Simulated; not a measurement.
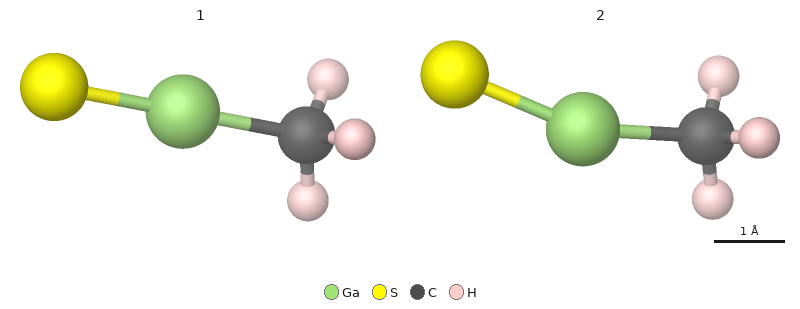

Two geometries of CH3GaS, drawn at one scale. One is the start of a relaxation, the other its converged end. Style: ball-and-stick. Shown at a tilt.

These are results of RKS PBE0-D4/def2-TZVP, not measurements. Set-up: force threshold 0.005 eV/Å; at most 200 steps.

Question: Which of the two is the end point?

Answer: Structure 1 is the relaxed one. It is one of the separated products of a reaction. After 5 geometry steps the energy has fallen by 16.4 kJ/mol. The largest force component goes from 1.2 to 0.0025 eV/Å. The largest move after the best rigid fit is that of the Ga atom, 0.30 Å. Largest moves by element: Ga 0.30 Å, S 0.21 Å, H 0.15 Å, C 0.02 Å. Among the contacts that change: Ga–S 2.052 → 2.010 Å, C–Ga 1.952 → 1.932 Å. Bond angles that change, for instance: S–Ga–C 157.2° → 180.0°.

Cost: the PBE0-D4/def2-TZVP relaxation behind this (6 atoms in its input) took 25 s of wall time on 4 threads of Intel Xeon at 2.5 GHz. Command: `dft run in.yaml --threads 4 --pin off --events-out ev --progress --plain --max-ram 9574MiB`. The host was shared, and the program was a development build.
